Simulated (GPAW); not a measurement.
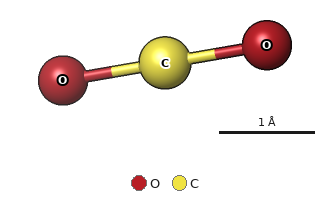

**Figure 1.** The input geometry (ball-and-stick view, seen at a tilt).

# Property calculation, with input and output: CO2

System: CO2, SMILES O=C=O.
Method: PBE/real-space grid, scalar-relativistic datasets (GPAW 26.7.0).

The geometry comes from this level: GFN2-xTB.

Input file (sp.py):
```python
import numpy as np
from ase import Atoms
from ase.units import Debye
from gpaw import GPAW

# Structure
mol = Atoms(["O", "C", "O"],
    positions=[[  0.367370,  -1.079490,   0.087210],
               [  0.000170,   0.000090,   0.000100],
               [ -0.367540,   1.079400,  -0.087300]])
mol.center(vacuum=4.5)

# Ground state
calculator = GPAW(mode="fd", h=0.2, xc="PBE", maxiter=100, txt="-")
mol.calc = calculator

energy = mol.get_potential_energy()
print(f"Energy: {energy:.5f} eV")
forces = mol.get_forces()
print("Forces (eV/Ang)")
for symbol, f in zip(mol.symbols, forces):
    print(f'{symbol:2} {f[0]:9.4f} {f[1]:9.4f} {f[2]:9.4f}')
dipole = mol.get_dipole_moment() / Debye
print(f"Dipole: {np.linalg.norm(dipole):.3f} D")
homo, lumo = calculator.get_homo_lumo()
print(f"HOMO = {homo:.3f} eV")
print(f"LUMO: {lumo:.3f} eV")
print(f"Gap: {lumo - homo:.3f} eV")
```

Run as:
```bash
python3 -u sp.py | tee sp.out
```

What the program printed:
```
__  _  _
 | _ |_)|_||  |
 |__||  | ||/\| - 26.7.0

units:  Angstrom and eV
cores:  1
OpenMP: False

Versions:
  Python: 3.12.14
  ASE:    3.29.0
  Numpy:  2.5.5
  Scipy:  1.18.1
  Libxc:  7.0.0

        _gpaw.cpython-312-aarch64-linux-gnu.so

Input parameters:
  mode=FD(),
  h=0.2,
  maxiter=100,
  xc=XC(name='PBE')

Diagonalizing LCAO Hamiltonian
Converting LCAO to fd mode
        .-----------------------.
       /|                       |
      / |                       |
     /  |                       |
    /   |                       |
   /    |                       |
  /     |                       |
 *      |                       |
 |      |       O               |
 |      |        C              |
 |      |        O              |
 |      .-----------------------.
 |     /                       /
 |    /                       /
 |   /                       /
 |  /                       /
 | /                       /
 |/                       /
 *-----------------------*

Atoms  # Å, Bohr magnetons
|   | symbol |        x |        y |        z |    initial magnetic moments |
|---|--------|----------|----------|----------|-----------------------------|
| 0 |      O | 5.234910 | 4.500000 | 4.674510 | ( 0.0000,  0.0000,  0.0000) |
| 1 |      C | 4.867710 | 5.579580 | 4.587400 | ( 0.0000,  0.0000,  0.0000) |
| 2 |      O | 4.500000 | 6.658890 | 4.500000 | ( 0.0000,  0.0000,  0.0000) |

Unit cell  # Å
| periodic |        x |         y |        z |   lengths |    angles |
|----------|----------|-----------|----------|-----------|-----------|
|       no | 9.734910 |  0.000000 | 0.000000 |  9.734910 | 90.000000 |
|       no | 0.000000 | 11.158890 | 0.000000 | 11.158890 | 90.000000 |
|       no | 0.000000 |  0.000000 | 9.174510 |  9.174510 | 90.000000 |

Number of symmetries: 1
Symmetry operations  # r_c * U_cc + t_c -> r_c
|   | kind |            matrix            |
|---|------|------------------------------|
| 0 |  E   |  1, 0, 0,  0, 1, 0,  0, 0, 1 |

BZ-sampling:
  Number of BZ points: 1
  Number of IBZ points: 1

  Monkhorst-Pack size: [1, 1, 1]
  Monkhorst-Pack shift: [0, 0, 0]

K-points  # in reciprocal-cell coordinates
|   |                                coordinates |     weight |
|---|--------------------------------------------|------------|
| 0 | (  0.00000000,   0.00000000,   0.00000000) | 1.00000000 |

Uniform wave function grid shape: (np.int64(47), np.int64(55), np.int64(43))
Spin-components: 1 (collinear spins)
Bands:           12
Projectors:      15
Spin-degeneracy: 2
Datatype:        float64

  Storage: CPU
  Wave functions: 10_670_880 bytes (10_670_880 per core)

Parallelization:
  kpt:    1
  domain: 1
  band:   1

Density:
  Valence electrons: 16.0
  Components: 1
  Grid points: [48 56 44]
  Charge: 0.0  # |e|

Potential:
  Grid points: [48 56 44]

species:
  O:
    name:    Oxygen
    Z:       8.0
    valence: 6
    core:    2
    charge:  0.0  # [|e|]
    file:    O.PBE.gz
    compensation charges:
      type: gauss
      rc: 0.21  # [Å]
      lmax: 2
    cutoffs:
      filter: 1.17  # [Å]
      core: 0.83  # [Å]
    projectors
    | kind |    occ | energy [eV] | rcut [Å] |
    |------|--------|-------------|----------|
    |   2s |  2.000 |     -23.961 |    0.688 |
    |   2p |  4.000 |      -9.029 |    0.598 |
    |    s |        |       3.251 |    0.688 |
    |    p |        |      18.182 |    0.598 |
    |    d |        |       0.000 |    0.619 |

    Using partial waves for O as LCAO basis

  C:
    name:    Carbon
    Z:       6.0
    valence: 4
    core:    2
    charge:  0.0  # [|e|]
    file:    C.PBE.gz
    compensation charges:
      type: gauss
      rc: 0.20  # [Å]
      lmax: 2
    cutoffs:
      filter: 1.14  # [Å]
      core: 1.14  # [Å]
    projectors
    | kind |    occ | energy [eV] | rcut [Å] |
    |------|--------|-------------|----------|
    |   2s |  2.000 |     -13.751 |    0.635 |
    |   2p |  2.000 |      -5.284 |    0.635 |
    |    s |        |      13.461 |    0.635 |
    |    p |        |      21.927 |    0.635 |
    |    d |        |       0.000 |    0.635 |

    Using partial waves for C as LCAO basis

Reference energy: -5109.332718  # eV

eigensolver:
  PPCG
  Converge bands: occupied
  niter=2

density mixing:
  MSR1-Mixer
  Pratt-step length: 0.05
  Maximum mixing coefficient: 0.75
  Old densities: 10
  SVD Regularization: 0.005
  Good broyden scale: 1.0
  Trust region scale: 1.0
  Backstep threshold: 4.0
  History deletion threshold: 6.0
  Fourier metric: weight=20.0, sigma=0.015

occupation numbers:
  # Zero width

FastPoissonSolver using
    Stencil: 6*3+1=19 point O(h^6) finite-difference Laplacian
    FFT axes: []
    FST axes: [np.int64(2), np.int64(0), np.int64(1)]

xc functional:
  name: PBE with 2 nearest neighbor stencil
interpolation: tri-quintic # 5. degree polynomial

Initialization done in: 0.865 s

convergence criteria:
- Maximum [total energy] change in last 3 cyles: 0.0005 eV / valence electron
- Maximum integral of absolute [dens]ity change: 0.0001 electrons / valence electron
- Maximum integral of absolute [eigenst]ate change: 4e-08 eV^2 / valence electron
maximum number of iterations: 100

SCF iterations
|iter     |     time |      energy | eigst |  dens |
|---------|----------|-------------|-------|-------|
|iter:   1| 00:00:01 |  -25.575477 | +1.24 |       |
|iter:   2| 00:00:02 |  -25.300310 | +0.10 | -0.82 |
|iter:   3| 00:00:02 |  -23.908888 | +0.06 | -0.87 |
|iter:   4| 00:00:03 |  -23.880778 | -0.69 | -1.45 |
|iter:   5| 00:00:03 |  -23.882650 | -1.50 | -1.80 |
|iter:   6| 00:00:04 |  -23.883365c| -2.33 | -2.28 |
|iter:   7| 00:00:04 |  -23.883381c| -3.35 | -3.12 |
|iter:   8| 00:00:05 |  -23.883385c| -4.13 | -3.54 |
|iter:   9| 00:00:05 |  -23.883386c| -4.95 | -4.36c|
|iter:  10| 00:00:06 |  -23.883386c| -5.71 | -4.51c|
|iter:  11| 00:00:07 |  -23.883386c| -6.42 | -4.82c|
|iter:  12| 00:00:07 |  -23.883386c| -7.00 | -5.09c|
|iter:  13| 00:00:08 |  -23.883386c| -7.58c| -5.46c|

Converged in 13 steps
SCF loop duration: 6.748 s (0.519 s/step)
Energy contributions relative to reference atoms: (reference = -5109.332718)

Energy contributions:
  Kinetic:          36.455626
  Coulomb:         -39.948442
  Zero:              1.576372
  External:          0.000000
  Xc:              -21.966942
  Entropy:           0.000000
  Spinorbit:         0.000000
  ----------------------------
  Free energy:     -23.883386
  Extrapolated:    -23.883386

dipole moment: (0.000097, 0.000124, 0.000063)  # |e|*Ang

Fermi level: -4.913
Eigenvalues  # (at kpt = [0.000, 0.000, 0.000])
| band index |      eig [eV] | occ [0-2] |
|------------|---------------|-----------|
|          0 |       -29.374 |     2.000 |
|          1 |       -28.363 |     2.000 |
|          2 |       -13.675 |     2.000 |
|          3 |       -12.919 |     2.000 |
|          4 |       -12.908 |     2.000 |
|          5 |       -12.663 |     2.000 |
|          6 |        -9.100 |     2.000 |
|          7 |        -9.090 |     2.000 |
|          8 |        -0.737 |     0.000 |
|          9 |        -0.006 |     0.000 |
|         10 |        -0.002 |     0.000 |
|         11 |         1.307 |     0.000 |

Gap: 8.353 eV
Transition (v -> c):
  (s=0, k=0, n=7, [0.00, 0.00, 0.00]) -> (s=0, k=0, n=8, [0.00, 0.00, 0.00])
No difference between direct/indirect transitions
vacuum-level: 0.000  # V
Energy: -23.88339 eV

Forces  # eV/Ang
|        x |        y |        z |
|----------|----------|----------|
|  1.04498 | -2.97187 |  0.20690 |  # O    0
|  0.00136 | -0.00750 |  0.00009 |  # C    1
| -1.04488 |  2.98007 | -0.20607 |  # O    2

Force computation time: 0.022  # s
Forces (eV/Ang)
O     1.0450   -2.9719    0.2069
C     0.0014   -0.0075    0.0001
O    -1.0449    2.9801   -0.2061
Dipole: 0.001 D
HOMO = -9.090 eV
LUMO: -0.737 eV
Gap: 8.353 eV
```

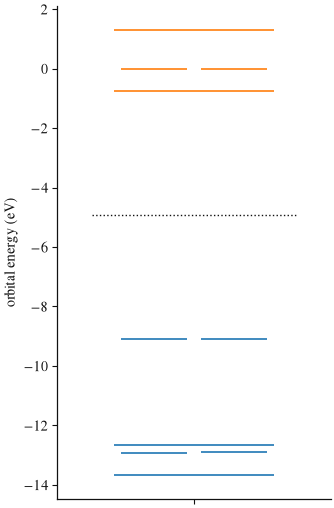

**Figure 2.** Orbital energies near the frontier; the dotted line parts filled from empty levels, and levels within 0.02 eV of each other stand side by side. Highest filled −9.09 eV, lowest empty −0.74 eV, 8.35 eV apart.

Results in brief:

| quantity | value |
| --- | --- |
| outcome | converged |
| energy relative to the program's reference atoms | −23.8834 eV |
| largest force | 3.165 eV/Å |
| HOMO | −9.09 eV |
| LUMO | −0.74 eV |
| dipole moment | 0.00 D |
| hardware | 1 thread of Arm Neoverse V1, 24 GiB of memory available, shared host |
| wall time | 8.4 s |
| peak memory | 0.32 GiB |
